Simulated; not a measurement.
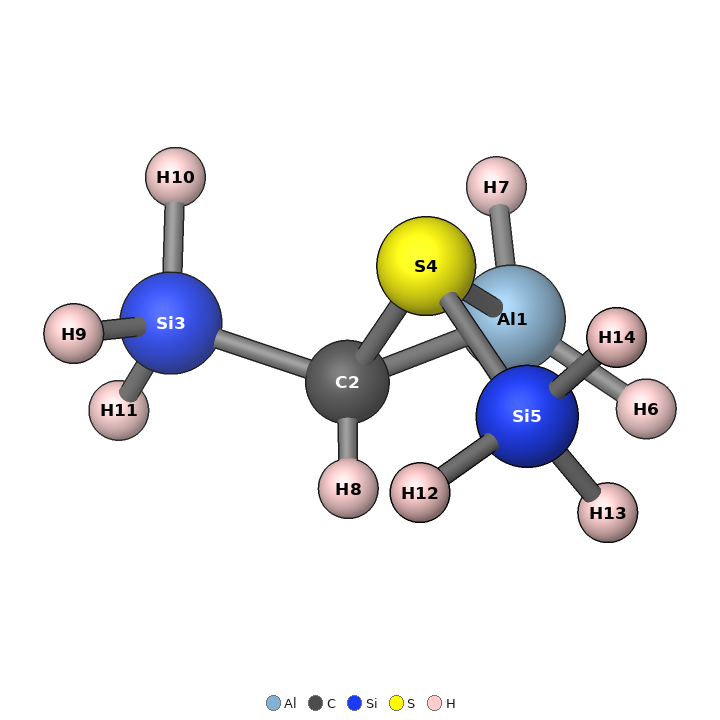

The computed structure is the end point of a PBE-D4/def2-SVP optimisation. No frequency run is at hand to confirm it as a minimum.

List the bonds and their lengths.

```
   bond  length (Å)
 Al1–C2       1.992
 Al1–S4       2.495
 Al1–H6       1.599
 Al1–H7       1.597
 C2–Si3       1.883
  C2–S4       1.901
  C2–H8       1.109
 Si3–H9       1.508
Si3–H10       1.504
Si3–H11       1.506
 S4–Si5       2.184
Si5–H12       1.502
Si5–H13       1.500
Si5–H14       1.500
```

The run behind this (14 atoms in its input) needed 24 s (wall time) on 4 threads of Arm Neoverse V2. The host was shared with other jobs. The program was a development build.
